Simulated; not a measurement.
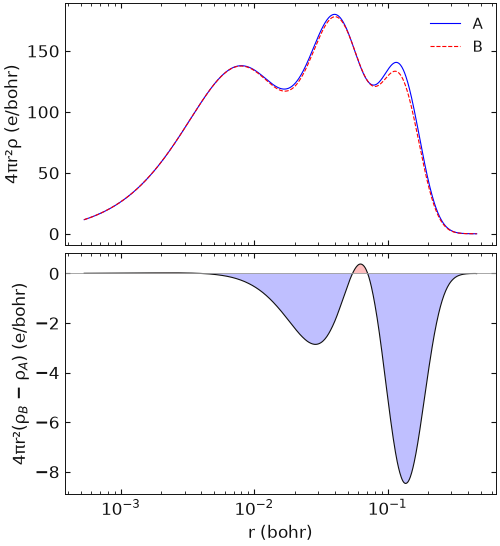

Two charge states of americium were computed: Am⁶⁹⁺ in [Ar] 3d8 (high spin); Am⁷⁰⁺ in [Ne] 3s2 3p5 3d8 (high spin). All numbers are computed, not measured: scalar-relativistic Kohn-Sham, BLYP, spin-polarised, spherical densities, point nucleus (the in-house radial solver).

The plot shows both radial densities and the radial density of run B less that of run A; on the logarithmic r axis, areas aren't charges.

Question: Which run is A and which is B? Where does the charge move?

Answer: A is Am⁶⁹⁺ in [Ar] 3d8 (high spin); B is Am⁷⁰⁺ in [Ne] 3s2 3p5 3d8 (high spin). B holds hardly more charge than A anywhere and 1.0 electrons fewer where it is negative (most at r = 0.14 bohr), a net change of −1. The energy of B less that of A is 9389 eV.

Timing: two timed runs behind this took 0.16 s of wall time each, on one thread (processor not recorded).
